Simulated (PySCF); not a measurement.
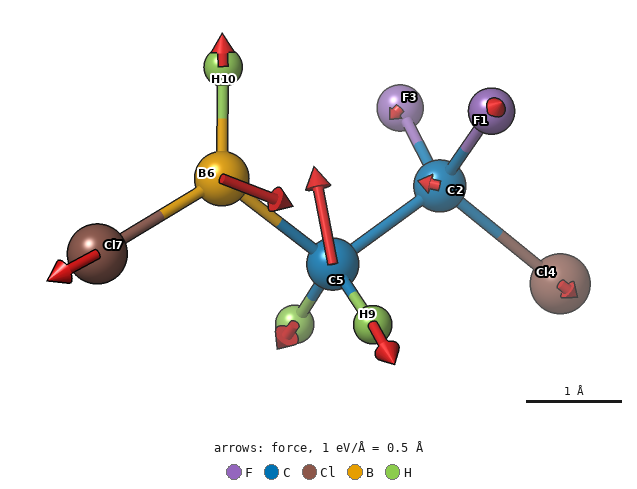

Starting geometry of C$_{2}$H$_{3}$BCl$_{2}$F$_{2}$ with the computed forces as red arrows. A ball-and-stick model, seen at a tilt.

The start comes from GFN2-xTB. Its atoms were then displaced at random by about 0.01 Å.

Method: PBE0-D3(BJ)/def2-SVP geometry optimisation, gas phase in PySCF. 

Is this structure relaxed? If not, where do the atoms go?

It isn't relaxed: the largest force vector, on a C atom, is 2.16 eV/Å. The final displacements follow the starting forces only in part (cosine between the two patterns 0.75). After 5 geometry steps the energy has fallen by 0.113 eV. The largest moves after the best rigid fit, 0.033 Å, are those of B and H atoms. By element the largest moves are H 0.033 Å, B 0.032 Å, Cl 0.029 Å, F 0.028 Å, C 0.025 Å. Near-neighbour distances that change, for instance: B–Cl 1.694 → 1.746 Å, C–H 1.065 → 1.102 Å, B–C 1.606 → 1.570 Å, B–H 1.174 → 1.202 Å. The run took 40 s on 1 thread of Arm Neoverse V1, with other jobs on the host.
